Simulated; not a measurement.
# Simulated STM of Au(210), part 2 of 3

What would an STM show on Au(210) at several biases?

Plane-wave DFT, PBE-D3(BJ), built-in PAW (the session's first sound run).

So far, work function, upper face (eV): step 2 (relaxing the slab) 5.06.

## 3. Band densities for the images

This step: plane-wave DFT, PBE-D3(BJ), built-in PAW; Tersoff-Hamann images.

In the Tersoff-Hamann model the current follows the density of the states between the Fermi level and the bias, at the tip's place. That density is a faint tail, so the mesh is dense, empty bands are added and converged tightly, and narrow windows give the spectrum.

input.yaml reads:

```yaml
crystal:
  lattice:
    - [4.08, 0.0, 0.0]
    - [-2.04, 4.56157867, 0.0]
    - [0.0, 0.0, 25.2108416134]
  atoms:
    - { symbol: Au, position: [0.1, 0.2, 0.3371565349] }
    - { symbol: Au, position: [0.8, 0.6, 0.3733439716] }
    - { symbol: Au, position: [0.5, 0.0, 0.4095314083] }
    - { symbol: Au, position: [0.2034224254, 0.4055942536, 0.4475020841] }
    - { symbol: Au, position: [0.9050074036, 0.8082211591, 0.4850066782] }
    - { symbol: Au, position: [0.6020358164, 0.2017358402, 0.5215636908] }
    - { symbol: Au, position: [0.3015001266, 0.6006314241, 0.556569815] }
    - { symbol: Au, position: [0.0116156481, 0.0184616086, 0.5978700912] }
    - { symbol: Au, position: [0.7060896153, 0.4064991286, 0.6362317129] }
    - { symbol: Au, position: [0.402162786, 0.7989486998, 0.6623925358] }
kpoints:
  mp_grid: { grid: [16, 14, 1] }
hamiltonian:
  xc: pbe
  dispersion: d3bj
scf:
  occupations: { method: fermi_dirac, width: 0.05 }
  convergence: { dr2_threshold: 1.0e-09 }
  n_extra_bands: 22
efield:
  axis: 3
  dipole_correction: true
  ramp_position: 0.97
  ramp_width: 0.06
output:
  band_densities:
    - { e_range: [-0.2, 0] }
    - { e_range: [-0.7, 0] }
    - { e_range: [-1.5, 0] }
    - { e_range: [0, 0.2] }
    - { e_range: [0, 0.7] }
    - { e_range: [0, 1.5] }
    - { e_range: [-2.0, -1.8] }
    - { e_range: [-1.8, -1.6] }
    - { e_range: [-1.6, -1.4] }
    - { e_range: [-1.4, -1.2] }
    - { e_range: [-1.2, -1.0] }
    - { e_range: [-1.0, -0.8] }
    - { e_range: [-0.8, -0.6] }
    - { e_range: [-0.6, -0.4] }
    - { e_range: [-0.4, -0.2] }
    - { e_range: [0.2, 0.4] }
    - { e_range: [0.4, 0.6] }
    - { e_range: [0.6, 0.8] }
    - { e_range: [0.8, 1.0] }
    - { e_range: [1.0, 1.2] }
    - { e_range: [1.2, 1.4] }
    - { e_range: [1.4, 1.6] }
    - { e_range: [1.6, 1.8] }
    - { e_range: [1.8, 2.0] }
  band_residual_tolerance: 0.0001
  dos: { projected: true, e_range: [-5, 4] }
  write_potential: true
  write_density: true
  volumetric_format: npy
```

Started as:

```sh
> dft run input.yaml --threads 4 --pin off --max-ram 6144MiB --backend cpu --events-out ev --progress --plain --runs-dir out
```

Numbers of over 12 decimals in the logs are rounded to 6 here.

Log:

```text
[...]
Crystal: 10 atoms, lattice volume = 469.205 Å³
Basis set: ecut = 420 eV, 9201 PW (Γ)
Bands: 117, of which v1, the nominal top of the filled ones, is band 95 counted from 1 (94 counted from 0)
Symmetry: 1 space group operations
[...]
k-points: 114 of 224 (time reversal used)
[...]
SCF iter   1: F=—  HF=-131495.911782 eV  |F-HF|=—  |Δ(HF+E_count)|=         —  Δρ=2.53e-3  dr2=4.15e-1  ethr=1.77e-3  p=-0.004 e·Å  D=-1.53e-3 V/Å  ΔV_dip=0.04 eV  dr2_dipole=2.31e-3  V_vac-E_F(+/−)=4.60/4.56 eV  ⟨swp⟩=7.1  Hψ=55205  notcnv=0  defer=737
[...]
SCF iter   9: F=-131495.901637 eV  HF=-131495.901637 eV  |F-HF|=4.07e-10  |Δ(HF+E_count)|=   7.74e-9  Δρ=3.02e-7  dr2=4.83e-10  ethr=1.00e-12  p=-0.008 e·Å  D=-2.99e-3 V/Å  ΔV_dip=0.08 eV  dr2_dipole=6.81e-12  V_vac-E_F(+/−)=5.03/4.96 eV  ⟨swp⟩=22.1  Hψ=65446  notcnv=0
SCF 1 converged in 9 iterations: F = -131495.901637 eV  dr2 = 4.83e-10
[...]
WARN: The output density's exchange-correlation potential varies sharply where the density is thin. Do not read a vacuum level from v_tot or v_xc, or from such a field of the output density. On a cell that repeats whose density bears no net charge and no dipole along the vacuum's axis use v_es (v_loc + v_h of the components); under efield.dipole_correction with no amplitude use v_es + v_field, which holds any externa [...]
SCF converged after 9 iterations
Free energy (F): -131495.901637 eV
[...]
Internal energy: -131495.878942 eV  (E = F + TS)
E sigma→0 (E₀):  -131495.890290 eV
Entropy (-TS):   -0.022695 eV (-2.269 meV/atom)
Fermi energy:    4.239505 eV
Dipole field:    D = -0.002996 V/Å  (p = -0.007768 e·Å, saw-weighted, corrected)
Work function:   Φ+ = 5.0326 eV   Φ− = 4.9571 eV
[...]
--- Band table (eV; the first three rows and the last of 114) ---
  k-point 0: bands = [... 91 lower, 2.7195, 2.7933, 3.3885, 5.1699, 6.0540, 6.5156, 7.0007, 7.3887, ... 18 higher]
  k-point 1: bands = [... 91 lower, 2.6861, 2.8110, 3.4072, 5.1309, 5.4138, 6.1948, 7.1559, 7.6290, ... 18 higher]
  k-point 2: bands = [... 91 lower, 2.6911, 2.8182, 3.4601, 4.4222, 5.0968, 5.6138, 6.7021, 7.6751, ... 18 higher]
  k-point 113: bands = [... 91 lower, 2.6187, 3.0059, 3.1149, 3.8107, 4.4547, 4.5730, 5.7156, 5.8683, ... 18 higher]
--- Band densities, each state counted as filled ---
  window                                       electrons  max residual (eV)  cut levels
  e_range: [-0.2, 0]                            0.589286             4.2e-6           0
  e_range: [-0.7, 0]                            2.196429             4.2e-6           0
  e_range: [-1.5, 0]                            5.098214             4.2e-6           0
  e_range: [0, 0.2]                             0.553571             3.8e-5           0
  e_range: [0, 0.7]                             2.026786             4.8e-5           0
  e_range: [0, 1.5]                             4.669643             4.8e-5           0
  e_range: [-2, -1.8]                           5.276786             2.0e-6           0
  e_range: [-1.8, -1.6]                         3.803571             2.0e-6           0
  e_range: [-1.6, -1.4]                         1.660714             1.8e-6           0
  e_range: [-1.4, -1.2]                         0.758929             1.8e-6           0
  e_range: [-1.2, -1]                           0.553571             1.8e-6           0
  e_range: [-1, -0.8]                           0.616071             2.1e-6           0
  e_range: [-0.8, -0.6]                         0.553571             2.0e-6           0
  e_range: [-0.6, -0.4]                         0.767857             2.1e-6           0
  e_range: [-0.4, -0.2]                         0.625000             2.1e-6           0
  e_range: [0.2, 0.4]                           0.571429             4.8e-5           0
  e_range: [0.4, 0.6]                           0.651786             4.6e-5           0
  e_range: [0.6, 0.8]                           0.535714             3.4e-5           0
  e_range: [0.8, 1]                             0.571429             3.4e-5           0
  e_range: [1, 1.2]                             0.732143             3.5e-5           0
  e_range: [1.2, 1.4]                           0.732143             3.5e-5           0
  e_range: [1.4, 1.6]                           0.625000             3.5e-5           0
  e_range: [1.6, 1.8]                           0.767857             3.4e-5           0
  e_range: [1.8, 2]                             0.723214             3.2e-5           0
```

The job ended after 2 min (4 threads of Intel Xeon 6975P-C (Granite Rapids), shared host; peak memory 5.9 GiB).

Numbers from this step:

| Quantity | Value |
| --- | --- |
| energy at zero smearing | -131495.8903 eV |
| work function, upper face | 5.033 eV |
| work function, lower face | 4.957 eV |
| dipole along the normal | -0.007768 e·Å |
| decay constant at -0.2 V | 1.227 Å⁻¹ |
| decay constant at -0.7 V | 1.232 Å⁻¹ |
| decay constant at -1.5 V | 1.245 Å⁻¹ |
| decay constant at +0.2 V | 1.229 Å⁻¹ |
| decay constant at +0.7 V | 1.231 Å⁻¹ |
| decay constant at +1.5 V | 1.076 Å⁻¹ |
| step between the vacuum levels | 0.07552 eV |

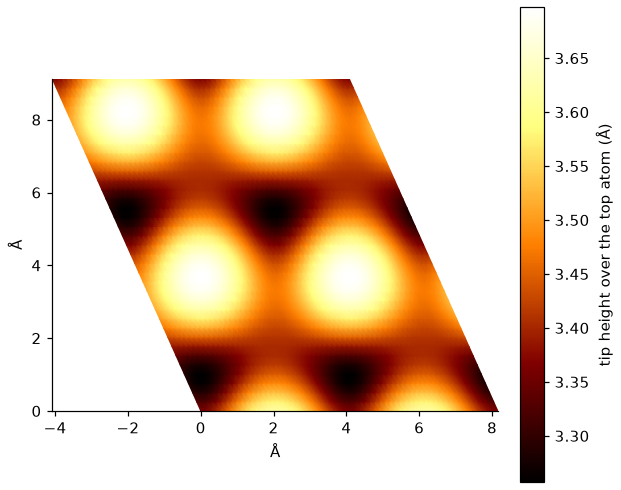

Tip height over the top atom over a1 and a2. Constant current at the density 2.281e-05 e/Å^3, sample bias +0.7 V. The cell is repeated, with its origin at the lower left corner.

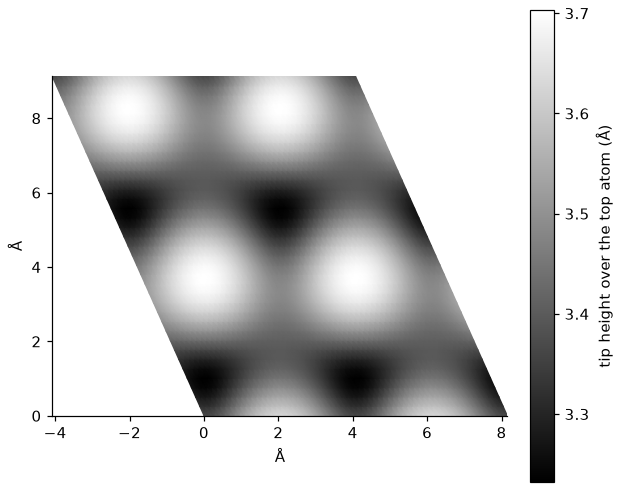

Tip height over the top atom over a1 and a2. Constant current at the density 1.106e-04 e/Å^3, sample bias +1.5 V. The cell is repeated, with its origin at the lower left corner.

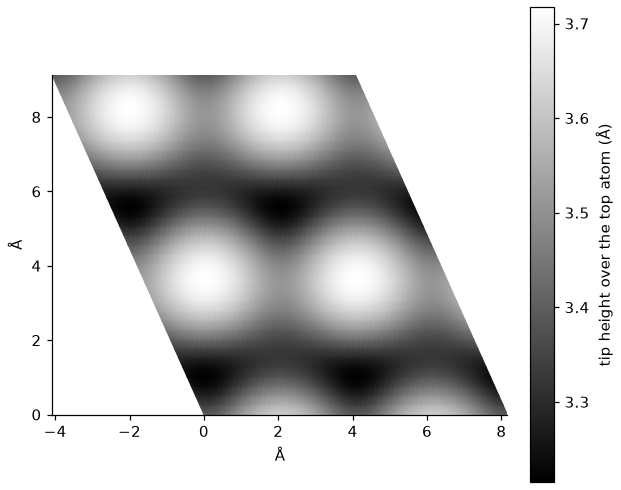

Tip height over the top atom over a1 and a2. Constant current at the density 6.795e-06 e/Å^3, sample bias -0.2 V. The cell is repeated, with its origin at the lower left corner.

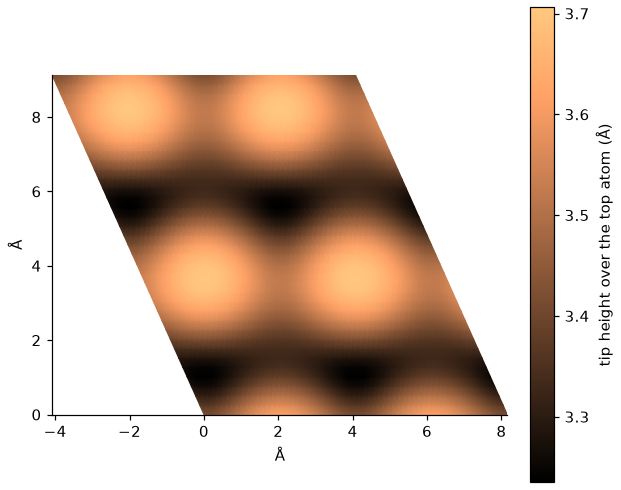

Tip height over the top atom over a1 and a2. Constant current at the density 2.843e-05 e/Å^3, sample bias -0.7 V. The cell is repeated, with its origin at the lower left corner.

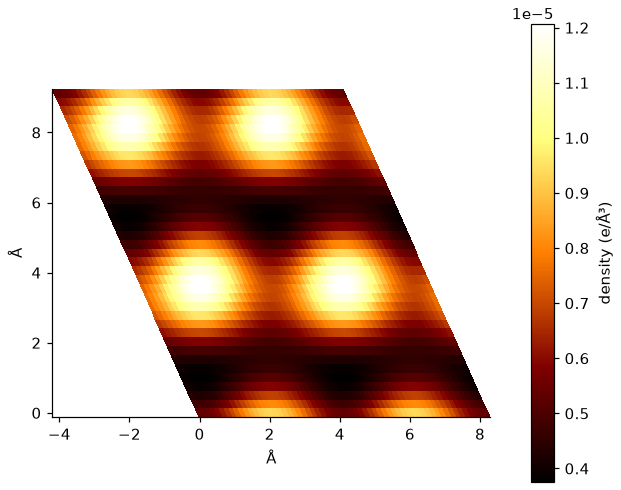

Density over a1 and a2. Constant height 3.5 Å over the top atom, sample bias -0.2 V. The cell is repeated, with its origin at the lower left corner.

Table of local density of states 4 A over the top atom by energy, zero at the Fermi level; values in e/(Å³ eV):

```tsv
energy (eV)	mean over the cell	over Au (atom 10)
-1.90	5.5e-6	1.0e-5
-1.70	4.4e-6	9.7e-6
-1.50	2.3e-6	3.6e-6
-1.30	2.3e-6	3.5e-6
-1.10	1.8e-6	2.8e-6
-0.90	7.5e-6	1.1e-5
-0.70	1.4e-5	2.1e-5
-0.50	1.5e-5	2.2e-5
-0.30	1.4e-5	2.3e-5
-0.10	1.0e-5	1.6e-5
0.10	1.1e-5	1.8e-5
0.30	5.9e-6	9.3e-6
0.50	1.3e-5	2.0e-5
0.70	8.7e-6	1.2e-5
0.90	3.1e-5	4.4e-5
1.10	4.4e-5	6.2e-5
1.30	6.5e-5	9.3e-5
1.50	5.0e-5	7.6e-5
1.70	9.9e-5	1.5e-4
1.90	5.3e-5	9.5e-5
```

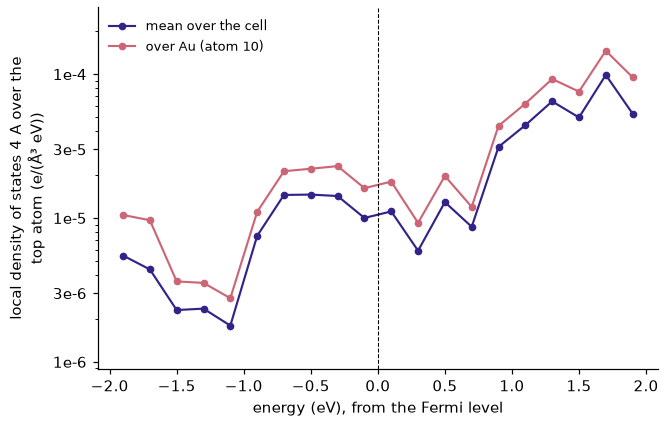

Local density of states 4 A over the top atom, plotted against energy.

States from 0 to 0.7 eV. Table of planar mean of the window's density by height over the top atom:

```tsv
height over the top atom (Å)	planar mean of the window's density (e/Å³)
1.50	0.00223
1.75	0.00133
2.00	7.7e-4
2.25	4.4e-4
2.50	2.5e-4
2.75	1.4e-4
3.00	7.6e-5
3.25	4.2e-5
3.50	2.3e-5
3.75	1.2e-5
4.00	6.7e-6
4.25	3.6e-6
4.50	1.9e-6
4.75	1.0e-6
5.00	5.6e-7
5.25	3.0e-7
5.50	1.6e-7
5.75	8.6e-8
6.00	4.6e-8
6.25	2.5e-8
6.50	1.3e-8
6.75	7.1e-9
7.00	3.7e-9
```

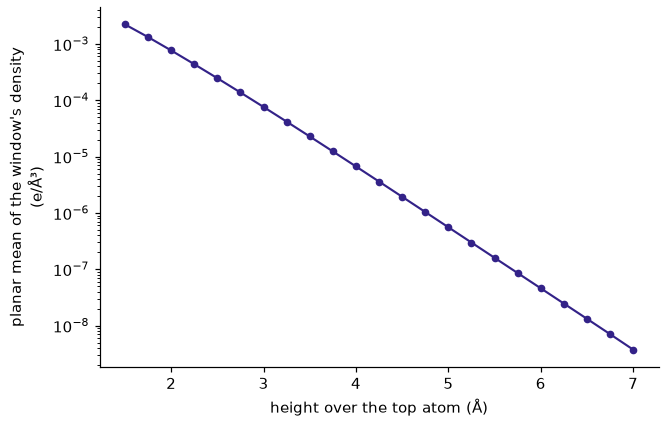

Planar mean of the window's density, plotted against height over the top atom.

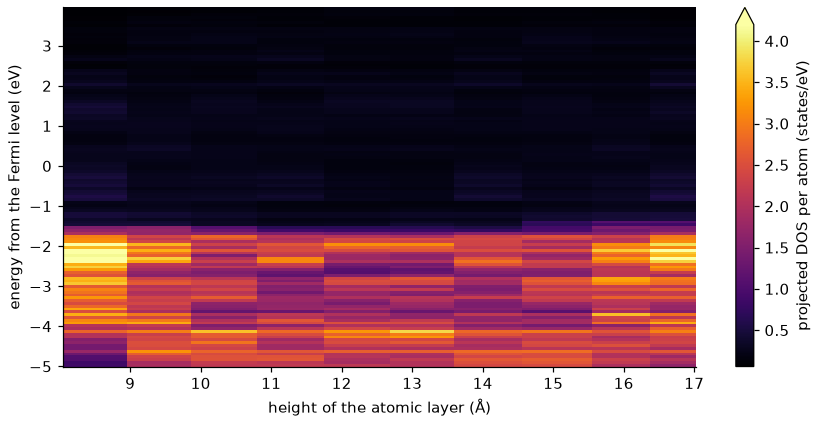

Projected DOS per atom over height of the atomic layer and energy from the Fermi level. Layers: Au Au Au Au Au Au Au Au Au Au from below.

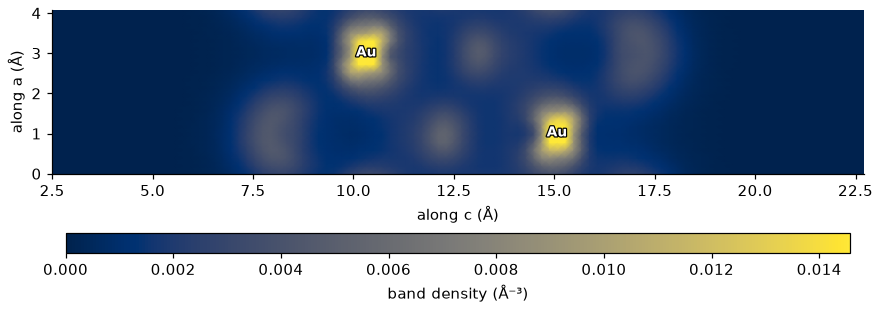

Band density in the ca plane at fractional y = 0.000, with atoms of Au within 0.2 Å of it. The map starts off the cell's origin, so that atoms lie inside it. The far vacuum is left out of the map.

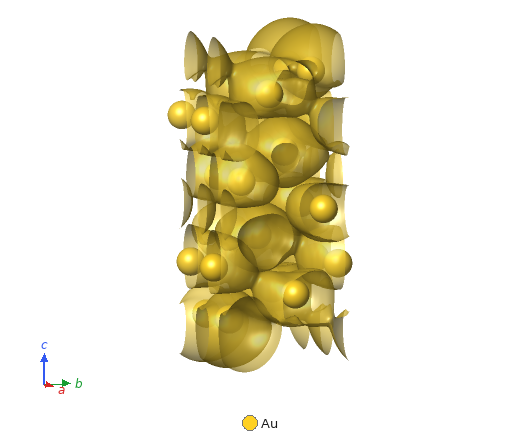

Surface of band density = 0.0021 Å⁻³, which holds about 70 % of the integral of its size. 2×1×1 cells are drawn.

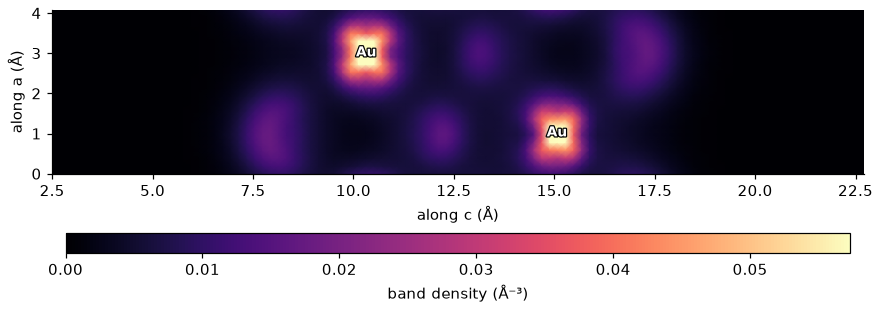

Band density in the ca plane at fractional y = 0.000, with atoms of Au within 0.2 Å of it. The map starts off the cell's origin, so that atoms lie inside it. The far vacuum is left out of the map.

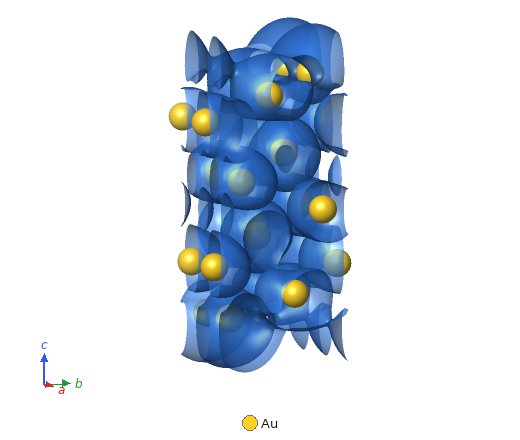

Surface of band density = 0.0074 Å⁻³, which holds about 70 % of the integral of its size. 2×1×1 cells are drawn.

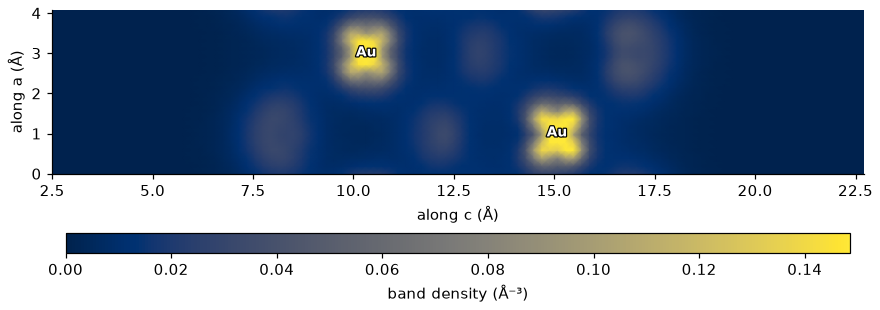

Band density in the ca plane at fractional y = 0.000, with atoms of Au within 0.2 Å of it. The map starts off the cell's origin, so that atoms lie inside it. The far vacuum is left out of the map.

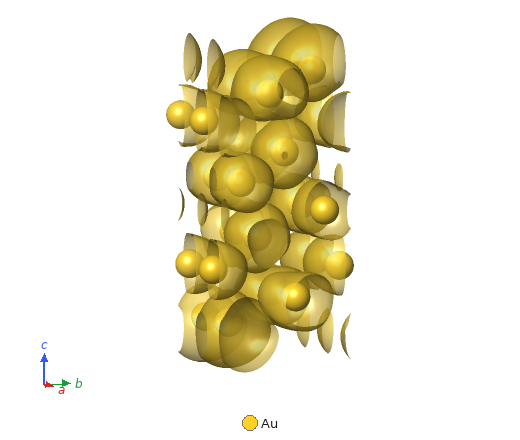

Surface of band density = 0.019 Å⁻³, which holds about 70 % of the integral of its size. 2×1×1 cells are drawn.

By hand: a state at energy E under a flat barrier decays with κ = 0.512 √(barrier in eV) Å⁻¹. For the window at +0.2 V the mean barrier is 5.03 − (+0.10) = 4.93 eV, so κ = 1.14 Å⁻¹ for states at the zone centre; the fit gives 1.23 Å⁻¹. It is larger, as for states with momentum along the surface, which decay faster.

Over the biases and setpoints the corrugation runs from 0.44 to 0.50 Å.

(Continued in part 3 of 3.)

[Logs are printed without paths, hosts, clocks, repeated set-up lines and the standing remarks that a program may print on its own settings, such as how far it seeks lower states.]

[Hosts, paths, dates, database ids (printed as entryN), source tags and the programs' standing remarks are cut or masked in the printed files.]
